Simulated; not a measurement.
# Sn3Ru: one candidate of a structure search

The task: take a trial cell of Sn3Ru to zero force and stress.

Program: an electronic-structure code. Level of theory: DFT PBE, scalar-relativistic, plane waves, PAW. These are calculated values, not measurements.

## 1. The structure to begin with

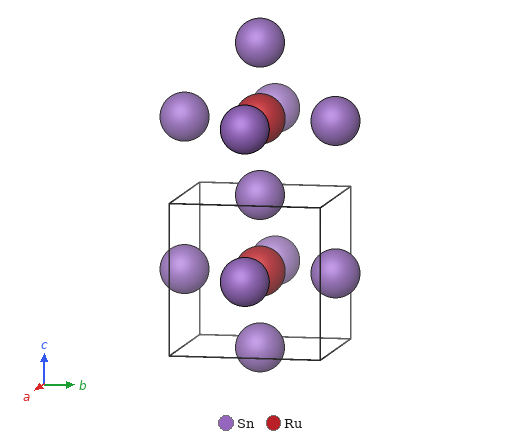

The starting structure, seen slightly off an axis (tin purple, ruthenium red). 1×1×2 cells are drawn. Atoms on the faces are drawn again on the opposite ones.

Coordinates:

```xyz
4
Lattice="4.7256 0.0000 0.0000 0.0000 4.7256 0.0000 0.0000 0.0000 4.7256" Properties=species:S:1:pos:R:3 pbc="T T T"
Sn    0.0000    2.3628    2.3628
Sn    2.3628    0.0000    2.3628
Sn    2.3628    2.3628    0.0000
Ru    2.3628    2.3628    2.3628
```

The cell is invented: random cell by space group and Wyckoff sites (Pm-3m, No. 221). The dimensions are guesses.

## 2. Probe: one point on a coarse mesh

input.yaml

```yaml
crystal:
  lattice:
    - [4.72558816, 0.0, 0.0]
    - [0.0, 4.72558816, 0.0]
    - [0.0, 0.0, 4.72558816]
  atoms:
    - { symbol: Sn, position: [0.0, 0.5, 0.5] }
    - { symbol: Sn, position: [0.5, 0.0, 0.5] }
    - { symbol: Sn, position: [0.5, 0.5, 0.0] }
    - { symbol: Ru, position: [0.5, 0.5, 0.5] }
basis:
  ecutwfc: 420
kpoints:
  mp_grid: { grid: [4, 4, 4] }
hamiltonian:
  xc: pbe
scf:
  occupations: { method: gaussian, width: 0.1 }
  lower_state_search: "off"
output:
  forces: true
  stress: true
  eigenvalues: true
```

Launch:

```bash
$ dft run input.yaml --threads 1 --pin off --max-ram 2560MiB --backend cpu --events-out ev --progress --plain --runs-dir out
```

Output, cut to the lines that bear on the results:

```text
[...]
SCF converged after 7 iterations
Free energy (F): -23948.088059 eV
[...]
E sigma→0 (E₀):  -23948.078405 eV
Entropy (-TS):   -0.019308 eV (-4.827 meV/atom)
Fermi energy:    11.556007 eV
[...]
--- Forces (eV/Å), atoms counted from 1 ---
  atom   1  Sn     0.00000000    -0.00000000     0.00000000
  atom   2  Sn     0.00000000    -0.00000000    -0.00000000
  atom   3  Sn     0.00000000    -0.00000000     0.00000000
  atom   4  Ru     0.00000000    -0.00000000     0.00000000
[...]
--- Stress (GPa, compression-positive) ---
       25.411465       0.000000       0.000000
       -0.000000      25.411465       0.000000
        0.000000       0.000000      25.411465
  P = ⅓ Tr σ = 25.4115 GPa (254.115 kbar)
--- Band table (eV; the first three rows and the last of 10) ---
[...]
```

It took 2.1 s on 1 thread of Arm Neoverse V2, shared host; peak memory 0.35 GiB.

The probe gives pressure 25.4 GPa, largest force 0.00 eV/Å, gap on this mesh none (metal). A cheap, loose relaxation comes first.

## 3. Rough relaxation on the coarse mesh

input.yaml, as its differences from that of step 2:

```diff
@@ -23 +23,6 @@
   eigenvalues: true
+relax:
+  adjacent_minimum: "off"
+  f_tol: 0.04
+  max_steps: 70
+  cell: { stress_tol: 0.4 }
```

Launch:

```bash
$ dft run input.yaml --threads 1 --pin off --max-ram 2560MiB --backend cpu --events-out ev --progress --plain --runs-dir out
```

Output:

```text
Warning: RAYON_NUM_THREADS=1 ignored (pool sized by the plan → 1); use --threads N
Engine: dft, aarch64-unknown-linux-gnu
Pseudopotentials: kind: paw
Pseudopotential: Sn, paw, valence charge 14, recommended cutoff 420 eV (normal), Sn.paw
Pseudopotential: Ru, paw, valence charge 16, recommended cutoff 420 eV (normal), Ru.paw
Functional definition: PBE
  parameter kappa = 0.804
  parameter beta = 0.06672455060314922
  exchange = pbe_x(kappa = kappa, mu = beta*pi^2/3)
  correlation = pbe_c(beta = beta)
Crystal: 4 atoms, lattice volume = 105.528 Å³
Basis set: ecut = 420 eV, 2103 PW (Γ), exchange–correlation on 64×64×64 points (8 copies of the dense FFT grid, shifted against one another)
Bands: 35, of which v1, the nominal top of the filled ones, is band 29 counted from 1 (28 counted from 0)
Symmetry: 48 space group operations
Space group: Pm-3m (ITA 221), of the structure as read, at distance tolerance 4.7e-5 Å
k-points: 10 of 64
Non-local potential: Sn, projectors of the file, l = 0: 2, l = 1: 2, l = 2: 2, l = 3: 2
Non-local potential: Ru, projectors of the file, l = 0: 3, l = 1: 2, l = 2: 2, l = 3: 1
PAW form: soft (Blöchl's): semilocal exchange-correlation on the pseudo side does not see the compensation charge
PAW one-centre angular grid: Sn, 590 points (default); XC on 64 Gauss nodes
PAW one-centre angular grid: Ru, 590 points (default); XC on 64 Gauss nodes
Initial density: superposition of atomic densities (neutral atoms: chi_scale 0, normalization atom), corrected by the library's trained network
Initial wavefunctions: pseudopotential atomic-orbital guess
Functional: x = pbe(κ = 0.804, μ = 0.2195149727645171), c = pbe(β = 0.06672455060314922)
SCF iter   1: F=—  HF=-23948.100151 eV  |F-HF|=—  |Δ(HF+E_count)|=         —  Δρ=6.09e-3  dr2=7.09e-2  ethr=1.77e-3  ⟨swp⟩=6.8  Hψ=1446  notcnv=0
preconditioner: auto → LDOS  [metal: Δε(μ)=0.082 eV  Ē_g=17.435 eV  σ=0.100 eV  W_gap=0.44  n_scr=26 (ndim 8)  ℏωp=25.6 eV  f_vac=0.095  D(μ)=4.61/eV (n_scr^D=32)  β→1.0]
SCF iter   2: F=—  HF=-23948.087923 eV  |F-HF|=—  |Δ(HF+E_count)|=   1.22e-2  Δρ=3.13e-3  dr2=1.38e-2  ethr=1.22e-4  ⟨swp⟩=2.0  Hψ=772  notcnv=0  defer=8
SCF iter   3: F=—  HF=-23948.088795 eV  |F-HF|=—  |Δ(HF+E_count)|=   8.72e-4  Δρ=1.28e-3  dr2=2.13e-3  ethr=2.38e-5  ⟨swp⟩=2.0  Hψ=593  notcnv=0  defer=8
SCF iter   4: F=—  HF=-23948.088050 eV  |F-HF|=—  |Δ(HF+E_count)|=   7.46e-4  Δρ=5.84e-4  dr2=5.56e-4  ethr=3.68e-6  ⟨swp⟩=2.0  Hψ=595  notcnv=0  defer=8
SCF iter   5: F=—  HF=-23948.088043 eV  |F-HF|=—  |Δ(HF+E_count)|=   6.13e-6  Δρ=1.64e-4  dr2=4.15e-5  ethr=9.59e-7  ⟨swp⟩=2.7  Hψ=584  notcnv=0  defer=8
SCF iter   6: F=—  HF=-23948.088058 eV  |F-HF|=—  |Δ(HF+E_count)|=   1.50e-5  Δρ=4.11e-5  dr2=1.23e-6  ethr=7.15e-8  ⟨swp⟩=2.0  Hψ=434  notcnv=0  defer=8
SCF iter   7: F=-23948.088059 eV  HF=-23948.088059 eV  |F-HF|=9.18e-8  |Δ(HF+E_count)|=   3.45e-7  Δρ=6.65e-6  dr2=2.81e-8  ethr=1.72e-10  ⟨swp⟩=7.9  Hψ=1860  notcnv=0
SCF 1 converged in 7 iterations: F = -23948.088059 eV  dr2 = 2.81e-8
relax step   1: F+E_penalty+E_count = -23948.08805884 eV  Δ(F+E_penalty+E_count) = +0.000e0 eV  max|allowed force component| = 2.511e-29 eV/Å  Δτ_max = 0.0000 Å  P = +25.411 GPa  Ω = 105.528 Å³  (7 SCF iters, dr2 threshold 1.00e-7 eV, accepted)
Crystal: 4 atoms, lattice volume = 121.726 Å³
Basis set: ecut = 420 eV, 2373 PW (Γ), exchange–correlation on 64×64×64 points (8 copies of the dense FFT grid, shifted against one another)
Initial density: handed on by an earlier stage of this run
Initial wavefunctions: those handed on with the density
iter 1 solved again at ethr=1.74e-3 eV; its pass at ethr=3.10e-3 eV (dr2=1.01e0 eV) is discarded
SCF iter   1: F=—  HF=-23949.765019 eV  |F-HF|=—  |Δ(HF+E_count)|=         —  Δρ=1.83e-2  dr2=1.02e0  ethr=1.74e-3  ⟨swp⟩=1.0  Hψ=2102  notcnv=0
preconditioner: auto → LDOS  [metal: Δε(μ)=0.095 eV  Ē_g=16.945 eV  σ=0.100 eV  W_gap=0.50  n_scr=26 (ndim 8)  ℏωp=23.8 eV  f_vac=0.130  D(μ)=5.98/eV (n_scr^D=56)  β→1.0]
SCF iter   2: F=—  HF=-23949.666306 eV  |F-HF|=—  |Δ(HF+E_count)|=   9.87e-2  Δρ=8.05e-3  dr2=1.58e-1  ethr=1.74e-3  ⟨swp⟩=2.0  Hψ=391  notcnv=0
SCF iter   3: F=—  HF=-23949.660760 eV  |F-HF|=—  |Δ(HF+E_count)|=   5.55e-3  Δρ=3.79e-3  dr2=3.18e-2  ethr=2.72e-4  ⟨swp⟩=1.8  Hψ=392  notcnv=0
SCF iter   4: F=—  HF=-23949.659203 eV  |F-HF|=—  |Δ(HF+E_count)|=   1.56e-3  Δρ=9.09e-4  dr2=1.03e-3  ethr=5.49e-5  ⟨swp⟩=2.0  Hψ=423  notcnv=0
SCF iter   5: F=—  HF=-23949.659195 eV  |F-HF|=—  |Δ(HF+E_count)|=   7.06e-6  Δρ=2.99e-4  dr2=9.25e-5  ethr=1.78e-6  ⟨swp⟩=2.0  Hψ=631  notcnv=0
SCF iter   6: F=—  HF=-23949.659042 eV  |F-HF|=—  |Δ(HF+E_count)|=   1.54e-4  Δρ=1.30e-4  dr2=1.70e-5  ethr=1.59e-7  ⟨swp⟩=2.0  Hψ=603  notcnv=0
SCF iter   7: F=-23949.659055 eV  HF=-23949.659054 eV  |F-HF|=6.59e-7  |Δ(HF+E_count)|=   1.26e-5  Δρ=1.90e-5  dr2=2.13e-7  ethr=6.90e-10  ⟨swp⟩=6.7  Hψ=1911  notcnv=0
SCF 2 converged in 7 iterations: F = -23949.659055 eV  dr2 = 2.13e-7
relax step   2: F+E_penalty+E_count = -23949.65905516 eV  Δ(F+E_penalty+E_count) = -1.571e0 eV  max|allowed force component| = 1.262e-29 eV/Å  Δτ_max = 0.0000 Å  P = +7.867 GPa  Ω = 121.726 Å³  energy of the carried Pulay correction = -9.193e-3 eV  (7 SCF iters, dr2 threshold 4.00e-7 eV, accepted)
Crystal: 4 atoms, lattice volume = 130.702 Å³
Basis set: ecut = 420 eV, 2517 PW (Γ), exchange–correlation on 64×64×64 points (8 copies of the dense FFT grid, shifted against one another)
iter 1 solved again at ethr=1.97e-4 eV; its pass at ethr=3.10e-3 eV (dr2=1.14e-1 eV) is discarded
SCF iter   1: F=—  HF=-23949.942027 eV  |F-HF|=—  |Δ(HF+E_count)|=         —  Δρ=5.67e-3  dr2=1.15e-1  ethr=1.97e-4  ⟨swp⟩=1.0  Hψ=1788  notcnv=0
preconditioner: auto → LDOS  [metal: Δε(μ)=0.009 eV  Ē_g=16.684 eV  σ=0.100 eV  W_gap=0.05  n_scr=26 (ndim 8)  ℏωp=23.0 eV  f_vac=0.135  D(μ)=7.76/eV (n_scr^D=80)  β→1.0]
SCF iter   2: F=—  HF=-23949.932494 eV  |F-HF|=—  |Δ(HF+E_count)|=   9.53e-3  Δρ=3.21e-3  dr2=3.31e-2  ethr=1.97e-4  ⟨swp⟩=1.0  Hψ=350  notcnv=0
SCF iter   3: F=—  HF=-23949.929950 eV  |F-HF|=—  |Δ(HF+E_count)|=   2.54e-3  Δρ=4.70e-4  dr2=5.63e-4  ethr=5.71e-5  ⟨swp⟩=1.0  Hψ=350  notcnv=0
SCF iter   4: F=—  HF=-23949.930067 eV  |F-HF|=—  |Δ(HF+E_count)|=   1.17e-4  Δρ=1.84e-4  dr2=5.99e-5  ethr=9.71e-7  ⟨swp⟩=2.0  Hψ=641  notcnv=0
SCF iter   5: F=—  HF=-23949.929680 eV  |F-HF|=—  |Δ(HF+E_count)|=   3.87e-4  Δρ=7.85e-5  dr2=6.97e-6  ethr=1.03e-7  ⟨swp⟩=2.0  Hψ=633  notcnv=0
SCF iter   6: F=—  HF=-23949.929686 eV  |F-HF|=—  |Δ(HF+E_count)|=   6.06e-6  Δρ=2.45e-5  dr2=7.97e-7  ethr=1.20e-8  ⟨swp⟩=2.0  Hψ=639  notcnv=0
SCF iter   7: F=-23949.929687 eV  HF=-23949.929687 eV  |F-HF|=1.83e-8  |Δ(HF+E_count)|=   6.13e-7  Δρ=8.55e-6  dr2=6.30e-8  ethr=6.90e-10  ⟨swp⟩=6.0  Hψ=1459  notcnv=0
SCF 3 converged in 7 iterations: F = -23949.929687 eV  dr2 = 6.30e-8
relax step   3: F+E_penalty+E_count = -23949.92968673 eV  Δ(F+E_penalty+E_count) = -2.706e-1 eV  max|allowed force component| = 5.798e-29 eV/Å  Δτ_max = 0.0000 Å  P = +2.358 GPa  Ω = 130.702 Å³  energy of the carried Pulay correction = -1.375e-2 eV  (7 SCF iters, dr2 threshold 4.00e-7 eV, accepted)
Crystal: 4 atoms, lattice volume = 136.466 Å³
Basis set: ecut = 420 eV, 2721 PW (Γ), exchange–correlation on 64×64×64 points (8 copies of the dense FFT grid, shifted against one another)
iter 1 solved again at ethr=3.06e-5 eV; its pass at ethr=3.10e-3 eV (dr2=1.78e-2 eV) is discarded
SCF iter   1: F=—  HF=-23949.968470 eV  |F-HF|=—  |Δ(HF+E_count)|=         —  Δρ=2.76e-3  dr2=1.78e-2  ethr=3.06e-5  ⟨swp⟩=2.1  Hψ=1905  notcnv=0
preconditioner: auto → LDOS  [metal: Δε(μ)=0.049 eV  Ē_g=16.620 eV  σ=0.100 eV  W_gap=0.26  n_scr=26 (ndim 8)  ℏωp=22.5 eV  f_vac=0.138  D(μ)=10.03/eV (n_scr^D=92)  β→1.0]
SCF iter   2: F=—  HF=-23949.967050 eV  |F-HF|=—  |Δ(HF+E_count)|=   1.42e-3  Δρ=1.42e-3  dr2=6.95e-3  ethr=3.06e-5  ⟨swp⟩=1.0  Hψ=350  notcnv=0
SCF iter   3: F=—  HF=-23949.966653 eV  |F-HF|=—  |Δ(HF+E_count)|=   3.97e-4  Δρ=4.86e-4  dr2=9.06e-4  ethr=1.20e-5  ⟨swp⟩=1.0  Hψ=350  notcnv=0
SCF iter   4: F=—  HF=-23949.966591 eV  |F-HF|=—  |Δ(HF+E_count)|=   6.19e-5  Δρ=2.12e-4  dr2=8.74e-5  ethr=1.56e-6  ⟨swp⟩=1.2  Hψ=353  notcnv=0
SCF iter   5: F=—  HF=-23949.966134 eV  |F-HF|=—  |Δ(HF+E_count)|=   4.57e-4  Δρ=4.97e-5  dr2=2.66e-6  ethr=1.51e-7  ⟨swp⟩=2.7  Hψ=634  notcnv=0
SCF iter   6: F=—  HF=-23949.966139 eV  |F-HF|=—  |Δ(HF+E_count)|=   4.20e-6  Δρ=2.01e-5  dr2=6.41e-7  ethr=6.90e-10  ⟨swp⟩=6.7  Hψ=1607  notcnv=0
SCF iter   7: F=-23949.966139 eV  HF=-23949.966139 eV  |F-HF|=1.81e-7  |Δ(HF+E_count)|=   2.50e-7  Δρ=8.05e-6  dr2=9.81e-8  ethr=6.90e-10  ⟨swp⟩=5.6  Hψ=1361  notcnv=0
SCF 4 converged in 7 iterations: F = -23949.966139 eV  dr2 = 9.81e-8
relax step   4: F+E_penalty+E_count = -23949.96613910 eV  Δ(F+E_penalty+E_count) = -3.645e-2 eV  max|allowed force component| = 2.459e-29 eV/Å  Δτ_max = 0.0000 Å  P = -0.063 GPa  Ω = 136.466 Å³  energy of the carried Pulay correction = -1.650e-2 eV  (7 SCF iters, dr2 threshold 4.00e-7 eV, accepted)
Basis set: ecut = 420 eV, 2721 PW (Γ), exchange–correlation on 72×72×72 points (8 copies of the dense FFT grid, shifted against one another)
Initial wavefunctions: pseudopotential atomic-orbital guess (no wavefunctions were taken with the density)
iter 1 solved again at ethr=1.79e-7 eV; its pass at ethr=3.10e-3 eV (dr2=1.04e-4 eV) is discarded
SCF iter   1: F=—  HF=-23949.980829 eV  |F-HF|=—  |Δ(HF+E_count)|=         —  Δρ=6.48e-4  dr2=8.06e-5  ethr=1.79e-7  ⟨swp⟩=3.5  Hψ=2330  notcnv=0
preconditioner: auto → LDOS  [metal: Δε(μ)=0.049 eV  Ē_g=16.616 eV  σ=0.100 eV  W_gap=0.26  n_scr=26 (ndim 8)  ℏωp=22.5 eV  f_vac=0.138  D(μ)=9.69/eV (n_scr^D=92)  β→1.0]
SCF iter   2: F=—  HF=-23949.984984 eV  |F-HF|=—  |Δ(HF+E_count)|=   4.16e-3  Δρ=1.07e-4  dr2=1.45e-5  ethr=1.39e-7  ⟨swp⟩=2.0  Hψ=648  notcnv=0
SCF iter   3: F=—  HF=-23949.984981 eV  |F-HF|=—  |Δ(HF+E_count)|=   3.52e-6  Δρ=1.83e-5  dr2=1.09e-6  ethr=2.50e-8  ⟨swp⟩=2.0  Hψ=645  notcnv=0
SCF iter   4: F=—  HF=-23949.984987 eV  |F-HF|=—  |Δ(HF+E_count)|=   5.75e-6  Δρ=1.87e-5  dr2=9.60e-7  ethr=1.88e-9  ⟨swp⟩=2.0  Hψ=637  notcnv=0
SCF iter   5: F=—  HF=-23949.984987 eV  |F-HF|=—  |Δ(HF+E_count)|=   7.37e-8  Δρ=1.31e-5  dr2=3.54e-7  ethr=1.66e-9  ⟨swp⟩=1.3  Hψ=353  notcnv=0
SCF iter   6: F=—  HF=-23949.984987 eV  |F-HF|=—  |Δ(HF+E_count)|=   2.08e-8  Δρ=3.04e-6  dr2=2.38e-8  ethr=6.10e-10  ⟨swp⟩=1.8  Hψ=385  notcnv=0
SCF iter   7: F=-23949.984987 eV  HF=-23949.984987 eV  |F-HF|=5.82e-11  |Δ(HF+E_count)|=   2.01e-9  Δρ=6.70e-7  dr2=9.72e-10  ethr=4.41e-12  ⟨swp⟩=3.8  Hψ=1299  notcnv=0
SCF 5 converged in 7 iterations: F = -23949.984987 eV  dr2 = 9.72e-10
relax step   5: F+E_penalty+E_count = -23949.98498675 eV  Δ(F+E_penalty+E_count) = -1.885e-2 eV  max|allowed force component| = 2.169e-29 eV/Å  Δτ_max = 0.0000 Å  P = +0.057 GPa  Ω = 136.466 Å³  stress off target by 5.68e-2 GPa  SCF on the basis re-selected at this cell (its energy is not comparable with the rows above)  (7 SCF iters)
basis re-selected at this cell: Δ(F+E_penalty+E_count) = -1.885e-2 eV, ΔP = +0.119 GPa vs the last step (what re-selecting the basis moved, of the pressure what is left beyond the Pulay correction that the steps carried, after the strain that the cell walked since its last selection, with what the two solves' SCF thresholds leave and, on support functions, any second-order correction that the steps lacked; it is no measure of the basis error at this ecutwfc). The dense FFT grid was sized anew with the basis: this SCF ran on 36×36×36 points, the steps before it on 32×32×32, so part of this shift can come from that change (see relax.cell in the input reference). This SCF's stress stands 5.68e-2 GPa from its target on what of the cell is left free (relax.cell.stress_tol is 4.00e-1 GPa) and its largest allowed force component is 2.17e-29 eV/Å (relax.f_tol is 4.00e-2 eV/Å): within both
SCF converged after 7 iterations
Free energy (F): -23949.984987 eV
Harris-Foulkes:  -23949.984987 eV  (|F-HF|=5.82e-11)
Internal energy: -23949.936489 eV  (E = F + TS)
E sigma→0 (E₀):  -23949.960738 eV
Entropy (-TS):   -0.048498 eV (-12.124 meV/atom)
Fermi energy:    8.066166 eV
--- Per-component energies (eV) ---
  E_band       = -681.426235
  E_kinetic    = 1073.967373
  E_local      = -6966.463786  (includes V_loc(G=0)·N_el)
  E_nonlocal   = 248.739070
  E_hartree    = 3388.042741
  E_xc         = -1335.541980
  E_vxc        = -523.671200  (∫ρ·V_xc dr)
  E_paw        = -15871.529460  (= ΣΔE_a)
  E_vpaw       = -1290.084831  (= ΣTr[D̂ρ^β])
  E_aug_tail   = -0.000190  (compensation charges beyond the density's cutoff)
  E_ewald      = -4487.150257
  E_smearing   = -0.048498  (= −TS)
  E_closure    = -0.000000  (closes the sum)
  Σ components = -23949.984987   (vs F -23949.984987, Δ=0.00e0)
--- Forces (eV/Å), atoms counted from 1 ---
  atom   1  Sn    -0.00000000    -0.00000000     0.00000000
  atom   2  Sn     0.00000000    -0.00000000    -0.00000000
  atom   3  Sn    -0.00000000     0.00000000    -0.00000000
  atom   4  Ru     0.00000000    -0.00000000     0.00000000
  max |Σ_I F_I| component: 1.95e-29 eV/Å
--- Stress (GPa, compression-positive) ---
        0.056771      -0.000000      -0.000000
       -0.000000       0.056771       0.000000
       -0.000000       0.000000       0.056771
  P = ⅓ Tr σ = 0.0568 GPa (0.568 kbar)
--- Band table (eV; the first three rows and the last of 10) ---
  k-point 0: bands = ["-64.6757", "-34.7598", "-34.7598", "-34.7598", "-14.1090", "-14.1090", "-14.0881", "-14.0881", "-14.0881", "-14.0527", "-14.0231", "-14.0027", "-14.0027", "-14.0027", "-13.9925", "-13.9925", "-13.8849", "-13.8849", "-13.8849", "-1.8724", "1.0442", "1.0442", "5.2815", "5.2815", "5.2815", "5.8267", "5.8267", "5.8267", "8.0940", "8.0940", "9.4277", "9.4277", "9.4277", "9.9552", "11.0634"]
  k-point 1: bands = ["-64.6756", "-34.7629", "-34.7599", "-34.7599", "-14.1084", "-14.1017", "-14.0872", "-14.0872", "-14.0868", "-14.0595", "-14.0154", "-14.0040", "-13.9924", "-13.9852", "-13.9852", "-13.9731", "-13.9015", "-13.9015", "-13.8849", "-1.5834", "0.7581", "1.0846", "4.5494", "5.1699", "5.1699", "5.8303", "5.9374", "5.9374", "8.0989", "8.1593", "8.7751", "9.5068", "9.5068", "10.2885", "10.7699"]
  k-point 2: bands = ["-64.6755", "-34.7661", "-34.7599", "-34.7599", "-14.1078", "-14.0901", "-14.0866", "-14.0866", "-14.0854", "-14.0706", "-14.0126", "-14.0053", "-13.9922", "-13.9486", "-13.9452", "-13.9452", "-13.9403", "-13.9403", "-13.8849", "-1.1433", "0.2805", "1.1266", "4.1085", "5.0723", "5.0723", "5.8339", "6.0467", "6.0467", "7.8250", "8.1340", "8.2613", "9.5058", "9.5058", "10.0105", "10.6117"]
  k-point 9: bands = ["-64.6752", "-34.7663", "-34.7663", "-34.7663", "-14.1080", "-14.0956", "-14.0956", "-14.0956", "-14.0748", "-14.0748", "-13.9658", "-13.9658", "-13.9658", "-13.9347", "-13.9347", "-13.9347", "-13.9214", "-13.9214", "-13.9214", "0.8434", "0.8434", "0.8434", "2.8048", "3.9494", "3.9494", "3.9494", "4.3146", "4.3146", "7.9332", "7.9332", "7.9332", "10.0756", "12.3137", "12.3137", "12.3137"]
--- Relaxed structure (4 steps of the walk, 4 accepted, 1 SCFs on fresh bases) ---
  F+E_penalty+E_count = -23949.98498675 eV   max|allowed force component| = 2.169e-29 eV/Å   (the final SCF, on the basis selected at the relaxed cell)
  cell:  # Å, volume = 136.4657 Å³
    - [5.148426789939359, 2.0543096007550404e-33, 7.7037197775489426e-34]
    - [2.0543096007550404e-33, 5.148426789939359, 0.0]
    - [1.2839532962581571e-33, 0.0, 5.148426789939359]
  atoms:
    - { symbol: Sn, position: [1.8042732606593944e-35, 0.5, 0.5] }
    - { symbol: Sn, position: [0.5, -7.535494206358171e-36, 0.5] }
    - { symbol: Sn, position: [0.5, 0.5, -2.0165407030916198e-36] }
    - { symbol: Ru, position: [0.5, 0.5, 0.5] }
```

It took 12 s on 1 thread of Arm Neoverse V2, shared host; peak memory 0.38 GiB.

Relaxation path:

```
step  energy from step 1 (eV/cell)  largest force component (eV/Å)  pressure (GPa)  volume (Å³)
   1                        0.0000                          0.0000           25.41       105.53
   2                       -1.5710                          0.0000            7.87       121.73
   3                       -1.8416                          0.0000            2.36       130.70
   4                       -1.8781                          0.0000           -0.06       136.47
   5                       -1.8969                          0.0000            0.06       136.47
```

Step 1 is the start. Step 5 repeats the geometry before it on a plane-wave basis chosen anew for that cell, so its energy need not be comparable with the rows above.

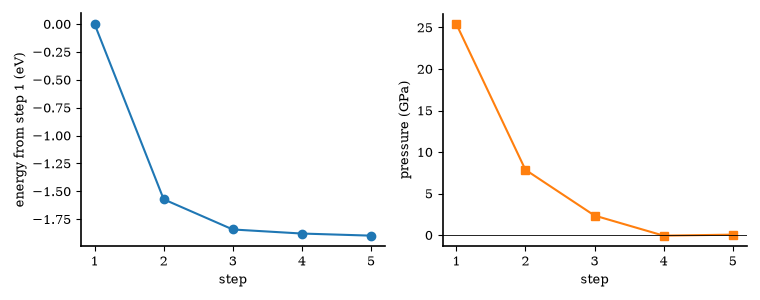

Energy and pressure along the relaxation.

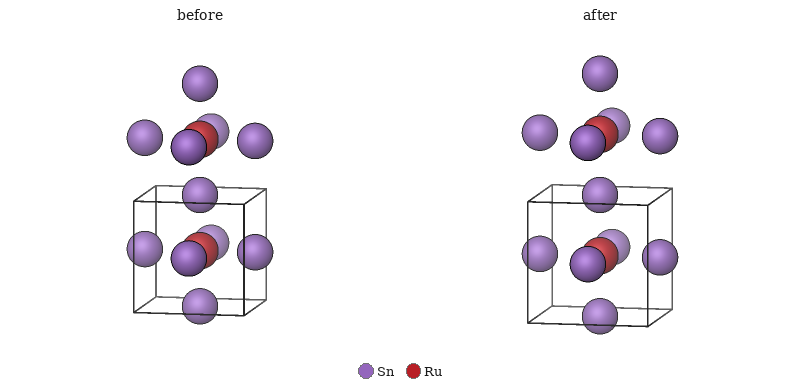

The structure before (left) and after (right) the relaxation, drawn at the same scale.

|  | before | after | change |
| --- | --- | --- | --- |
| a (Å) | 4.726 | 5.148 | +8.9 % |
| b (Å) | 4.726 | 5.148 | +8.9 % |
| c (Å) | 4.726 | 5.148 | +8.9 % |
| volume (Å³/atom) | 26.38 | 34.12 | +29.3 % |
| shortest distance (Å) | 2.363 | 2.574 | +8.9 % |
| space group (0.01 Å) | Pm-3m | Pm-3m | same |

Forces and stress were held to the start's 48 operations: a distortion of lower symmetry was not tested.

[end of part 1 of 2]
